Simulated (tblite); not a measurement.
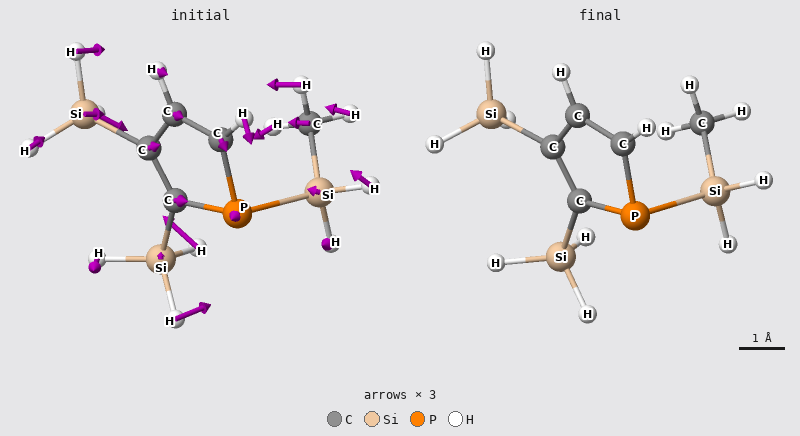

The structure of C5H13PSi3 before (left) and after (right) a relaxation, at one scale. The purple arrows give the displacements, magnified 3 times.

A ball-and-stick model, seen at a tilt.

Method: GFN2-xTB geometry optimisation, gas phase in tblite 0.8.0. 

What changed between the two?

Answer. The energy falls by 0.303 eV in 117 geometry steps. An H atom moves most after the best rigid fit: 0.37 Å. By element the largest moves are H 0.37 Å, Si 0.18 Å, C 0.18 Å, P 0.12 Å. Near-neighbour distances that change, for instance: C–P 1.893 → 1.804 Å, C–P 1.862 → 1.784 Å, C–Si 1.854 → 1.901 Å, C–Si 1.839 → 1.876 Å. Among the angles between lasting bonds that change: Si–P–C 103.1° → 96.9°, C–C–Si 132.8° → 127.4°, C–C–Si 116.8° → 121.5°.

Time and hardware: the GFN2-xTB geometry optimisation behind this (22 atoms in its input) needed 1.2 s (wall time) on one thread of Arm Neoverse V2, with a peak memory of 0.18 GiB. The host was shared with other jobs, which can slow a run.
